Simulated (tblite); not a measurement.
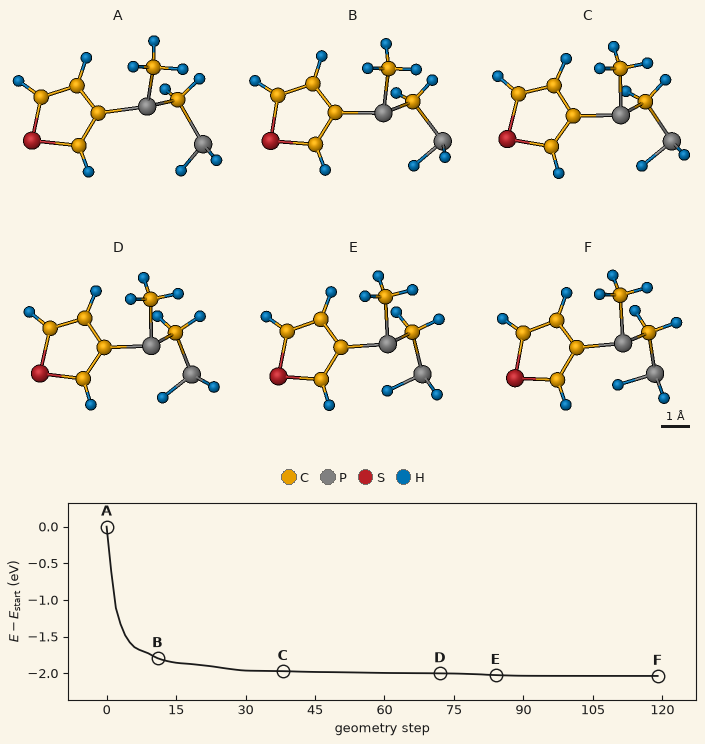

Frames of a relaxation of C₆H₁₀P₂S, marked on the history of the run. The picture is a ball-and-stick view, seen at a tilt.

These are results of tblite 0.8.0, GFN2-xTB geometry optimisation, gas phase, not measurements. 

Describe the path.

Answer. The energy falls by 2.036 eV in 119 geometry steps. The largest move after the best rigid fit is that of an H atom, 1.38 Å. By element the largest moves are H 1.38 Å, P 0.81 Å, S 0.52 Å, C 0.49 Å. Some distances before and after: H–P 1.480 → 1.394 Å, C–S 1.791 → 1.716 Å, C–S 1.656 → 1.721 Å, C–P 1.812 → 1.868 Å. Among the angles between lasting bonds that change: H–P–H 110.7° → 91.6°, C–P–H 112.8° → 96.0°, C–P–C 114.4° → 97.8°. Groups turn about C–P by about 40°. From step 0 to 11: an H atom moves most (0.33 Å), energy −1.794 eV. From step 11 to 38: an H atom moves most (0.37 Å), energy −0.177 eV. From step 38 to 72: an H atom moves most (0.42 Å), energy −0.030 eV. From step 72 to 84: an H atom moves most (0.53 Å), energy −0.023 eV. From step 84 to 119: H atoms move most (0.32 Å), energy −0.012 eV.

The GFN2-xTB geometry optimisation behind this (19 atoms in its input) took 0.99 s of wall time on one thread of Arm Neoverse V2, with a peak memory of 0.18 GiB. The host was shared with other jobs, which can slow a run.
